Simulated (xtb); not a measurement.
# GFN2-xTB run of GeClF3 (SMILES [F][Ge]([F])([F])[Cl])

What is the electronic atomisation energy of GeClF3 at GFN2-xTB? 

Program for the calculation: xtb 6.7.1.

6 further runs of the same task are left out: 6 set aside as unsound or not needed.

### Step 1. The system as given

GeClF3: 5 atoms, total charge 0, spin state singlet. As SMILES, `[F][Ge]([F])([F])[Cl]`. Geometry: relaxed at PBE0-D4/def2-TZVP.

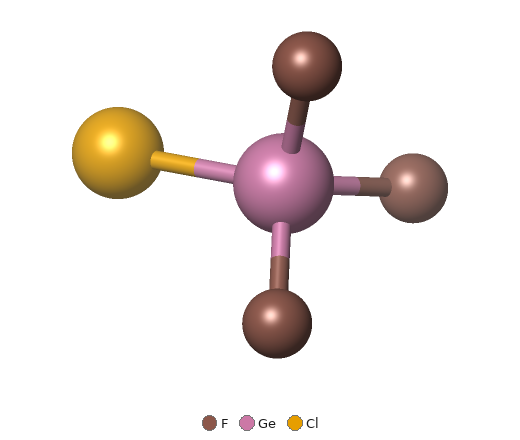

The structure, seen from a chosen angle (fluorine brown, germanium pink, chlorine amber).

### Step 2. Energy and gradient at GFN2-xTB

Input file struc.xyz:

```xyz
5

F     -1.01120000    -0.52640000     1.27290000
Ge     0.01010000    -0.06280000    -0.00230000
F      1.56980000    -0.63340000     0.35300000
F     -0.52270000    -0.85860000    -1.40480000
Cl     0.00400000     2.00750000    -0.26020000
```

The run is started by

```
$ xtb struc.xyz --grad --gfn2 --json -c 0 --uhf 0 | tee struc.out
```

What it wrote:

```text
* xtb version 6.7.1
[...]
          :  # basis functions                  32          :
[...]
          :  # electrons                        32          :
[...]
          :  Hamiltonian                  GFN2-xTB          :
[...]
          :  net charge                          0          :
          :  unpaired electrons                  0          :
[...]
   *** convergence criteria satisfied after 12 iterations ***
[...]
         ::                     SUMMARY                     ::
         :::::::::::::::::::::::::::::::::::::::::::::::::::::
         :: total energy             -20.831794540672 Eh    ::
         :: gradient norm              0.027777465307 Eh/a0 ::
         :: HOMO-LUMO gap              6.412130889256 eV    ::
         ::.................................................::
         :: SCC energy               -20.849306938133 Eh    ::
         :: -> isotropic ES            0.010198906059 Eh    ::
         :: -> anisotropic ES         -0.000641272972 Eh    ::
         :: -> anisotropic XC         -0.004419478415 Eh    ::
         :: -> dispersion             -0.003073723130 Eh    ::
         :: repulsion energy           0.017512397462 Eh    ::
         :: add. restraining           0.000000000000 Eh    ::
         :: total charge              -0.000000000000 e     ::
         :::::::::::::::::::::::::::::::::::::::::::::::::::::
[...]
        16        2.0000           -0.5005257             -13.6200 (HOMO)
        17                         -0.2648843              -7.2079 (LUMO)
[...]
     #   Z          covCN         q      C6AA      α(0)
     1   9          0.717    -0.181    11.055     3.926
     2  32          2.969     0.503   206.229    27.902
     3   9          0.717    -0.182    11.055     3.926
     4   9          0.717    -0.181    11.055     3.926
     5  17          0.818     0.042    97.862    15.133
[...]
molecular dipole:
                 x           y           z       tot (Debye)
 q only:       -0.003       0.791      -0.099
   full:       -0.002       0.708      -0.088       1.813
molecular quadrupole (traceless):
[...]
          | TOTAL ENERGY              -20.831794540672 Eh   |
          | GRADIENT NORM               0.027777465307 Eh/α |
          | HOMO-LUMO GAP               6.412130889256 eV   |
           -------------------------------------------------
[...]
```

Standard error:

```text
normal termination of xtb
```

Wall time 0.022 s (1 thread of Arm Neoverse V2, shared host).

### Step 3. The Cl atom: a single-point energy at GFN2-xTB

Input file .CHRG:

```
0
```

Input file .UHF:

```
1
```

Input file coord:

```
$coord
      0.000000000000      0.000000000000      0.000000000000  cl
$end
```

The run is started by

```
$ xtb --gfn 2 --sp -- coord | tee coord.out
```

What it wrote:

```text
* xtb version 6.7.1
[...]
          :  # basis functions                  10          :
[...]
          :  # electrons                         7          :
[...]
          :  Hamiltonian                  GFN2-xTB          :
[...]
          :  net charge                          0          :
          :  unpaired electrons                  1          :
[...]
   *** convergence criteria satisfied after 3 iterations ***
[...]
         ::                     SUMMARY                     ::
         :::::::::::::::::::::::::::::::::::::::::::::::::::::
         :: total energy              -4.482525134961 Eh    ::
         :: gradient norm              0.000000000000 Eh/a0 ::
         :: HOMO-LUMO gap             12.433420000000 eV    ::
         ::.................................................::
         :: SCC energy                -4.482525134961 Eh    ::
         :: -> isotropic ES            0.000000000000 Eh    ::
         :: -> anisotropic ES          0.000000000000 Eh    ::
         :: -> anisotropic XC          0.000000000000 Eh    ::
         :: -> dispersion              0.000000000000 Eh    ::
         :: repulsion energy           0.000000000000 Eh    ::
         :: add. restraining           0.000000000000 Eh    ::
         :: total charge               0.000000000000 e     ::
         :::::::::::::::::::::::::::::::::::::::::::::::::::::
[...]
         4        1.6667           -0.4657520             -12.6738 (HOMO)
         5                         -0.0088323              -0.2403 (LUMO)
[...]
     #   Z          covCN         q      C6AA      α(0)
     1  17          0.000     0.000    92.710    14.654
 Mol. C6AA /au·bohr⁶  :         92.710205
 Mol. C8AA /au·bohr⁸  :       3868.199895
 Mol. α(0) /au        :         14.653772
[...]
molecular dipole:
                 x           y           z       tot (Debye)
 q only:        0.000       0.000       0.000
   full:        0.000       0.000       0.000       0.000
molecular quadrupole (traceless):
[...]
          | TOTAL ENERGY               -4.482525134961 Eh   |
          | GRADIENT NORM               0.000000000000 Eh/α |
          | HOMO-LUMO GAP              12.433420000000 eV   |
           -------------------------------------------------
[...]
```

Standard error:

```text
normal termination of xtb
```

Wall time 0.017 s (1 thread of Arm Neoverse V2, shared host).

### Step 4. The F atom: a single-point energy at GFN2-xTB

Input file mol.xyz:

```xyz
1

F      0.00000000     0.00000000     0.00000000
```

Run the same way, it converges to -4.61934 Eh (log not shown).

### Step 5. The Ge atom: a single-point energy at GFN2-xTB

Input file input.inp:

```
$chrg 0
$spin 2
$end
```

Input file mol.xyz:

```xyz
1

Ge     0.000000     0.000000     0.000000
```

Run the same way, it converges to -1.80809 Eh (log not shown).

### Step 6. Results

Level: GFN2-xTB.

| quantity | value |
| --- | --- |
| molecule: total energy | -20.83179 Eh |
| molecule: dipole moment | 1.81 D |
| molecule: HOMO energy | -13.62 eV |
| molecule: LUMO energy | -7.21 eV |
| molecule: HOMO–LUMO gap | 6.41 eV |
| molecule: dispersion energy | -8.07 kJ/mol |
| molecule: largest force on an atom | 1.268 eV/Å |
| molecule: mean polarisability (D4 model) | 54.8 bohr³ |
| Cl atom: total energy | -4.48253 Eh |
| Cl atom: dipole moment | 0.00 D |
| Cl atom: HOMO energy (partly filled) | -12.67 eV |
| Cl atom: LUMO energy | -0.24 eV |
| Cl atom: mean polarisability (D4 model) | 14.7 bohr³ |
| F atom: total energy | -4.61934 Eh |
| F atom: dipole moment | 0.00 D |
| F atom: HOMO energy (partly filled) | -15.75 eV |
| F atom: mean polarisability (D4 model) | 3.6 bohr³ |
| Ge atom: total energy | -1.80809 Eh |
| Ge atom: dipole moment | 0.00 D |
| Ge atom: HOMO energy (partly filled) | -6.11 eV |
| Ge atom: LUMO energy | -6.11 eV |
| Ge atom: mean polarisability (D4 model) | 41.6 bohr³ |
| electronic atomisation energy | 18.590 eV |

In words: The method runs without spin polarisation, so open shells lack the exchange term that lowers high spin: such energies come out too high. The largest force (molecule) is 1.27 eV/Å: the shape isn't a stationary point for this species at this level. Taking the molecule apart into free atoms costs 18.59 eV (1794 kJ/mol), before zero-point energy and without spin-orbit coupling. Tight-binding and semi-empirical models aren't fitted to free atoms, so this value can be far from the true one.
